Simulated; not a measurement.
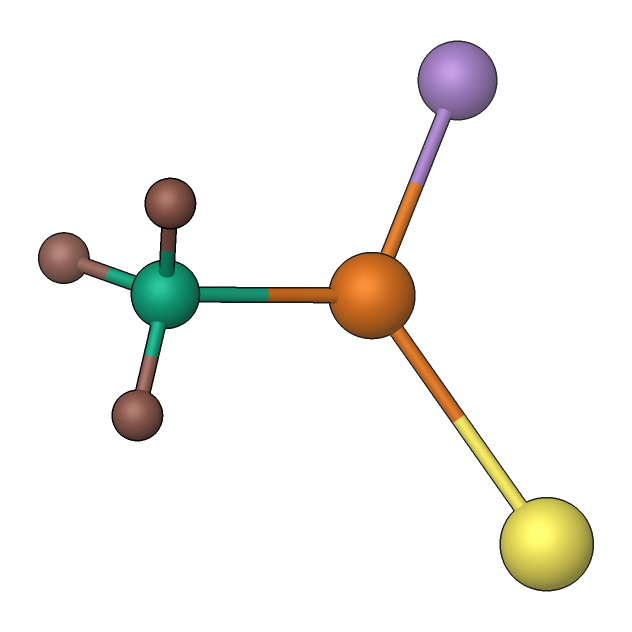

Colours: carbon teal, aluminium orange, chlorine purple, iodine yellow, hydrogen brown.

Count the atoms of each element.

CH₃AlClI, 7 atoms: 1 carbon, 3 hydrogen, 1 aluminium, 1 chlorine and 1 iodine.

What is the point group of this geometry?

Cs.

How many sets of symmetry-equivalent atoms are there?

6: 1 C, 1 Al, 1 Cl, 1 I, 1 H, 2 H.

Count the bonded pairs by element.

3 C–H, 1 C–Al, 1 Al–Cl, 1 Al–I.

More results for the same structure follow; atom numbers are the same in all pictures, views and colours differ. Computed geometry: PBE0-D4/def2-TZVP optimisation.

Electronic properties

Level of theory: RKS BHLYP-D4/def2-TZVPP, core potentials on I.

Computed properties:

- HOMO energy (Kohn–Sham orbital): −8.77 eV
- LUMO energy (Kohn–Sham orbital): −0.39 eV
- HOMO–LUMO gap: 8.39 eV
- dispersion correction: −26.3 kJ/mol

Charges

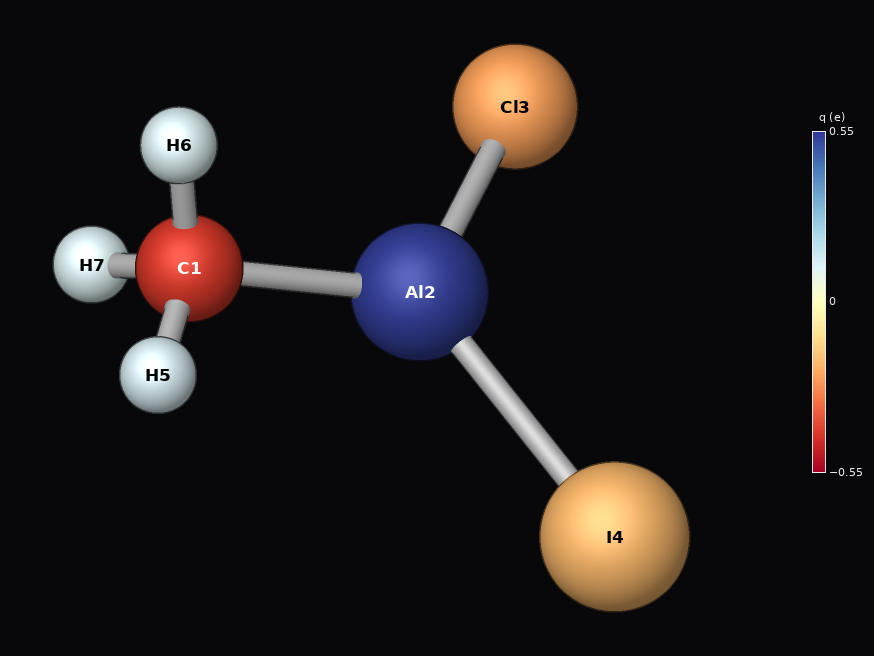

Atoms are coloured by their Mulliken charges. Properties computed with RKS B3LYP-D4/def2-TZVPP, core potentials on I.

Which atom carries the highest charge (most positive or least negative)?

Al2 (0.53 e).

And the lowest?

C1 (−0.42 e).

Give the Mulliken charges atom by atom.

| atom | value (e) |
| --- | --- |
| C1 | −0.42 |
| Al2 | 0.53 |
| Cl3 | −0.24 |
| I4 | −0.19 |
| H5 | 0.11 |
| H6 | 0.10 |
| H7 | 0.10 |

Vibrations

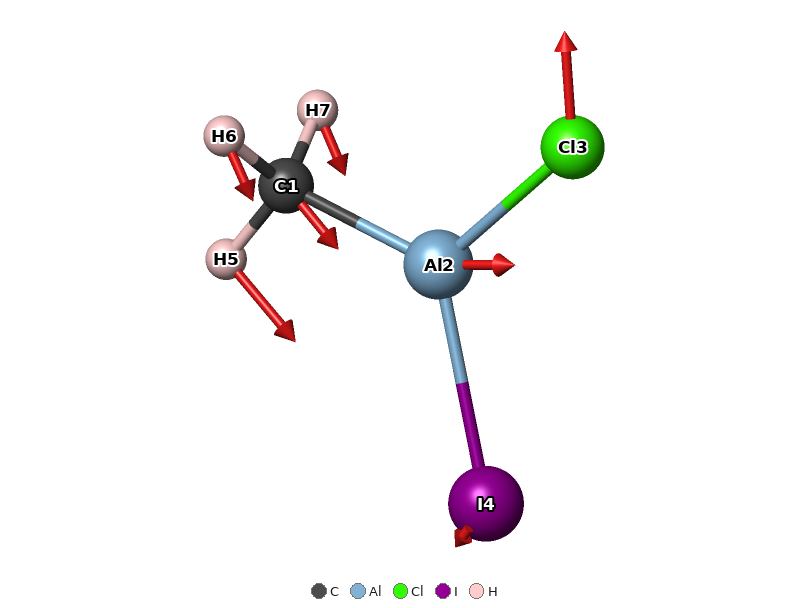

The arrows show one normal mode. Harmonic vibrations computed with RKS PBE0-D4/def2-TZVP, core potentials on I at a stationary point of the same level.

What kind of motion is it?

Mostly Cl–Al–I bending.

Estimate its harmonic wavenumber.

114 cm⁻¹; it is mode 2 of 15 counted from the lowest.

Mulliken values depend strongly on the basis set and can even reverse the polarity of a bond.

Wall-clock times with 7 atoms in the input: B3LYP-D4/def2-TZVPP single point, 5.5 s; BHLYP-D4/def2-TZVPP single point, 5.5 s; PBE0-D4/def2-TZVP relaxation, 23 s; PBE0-D4/def2-TZVP vibrational analysis, 2.1 min. They ran on 2 threads (processor not recorded). Each time covers all that its run computed. The program was a development build.
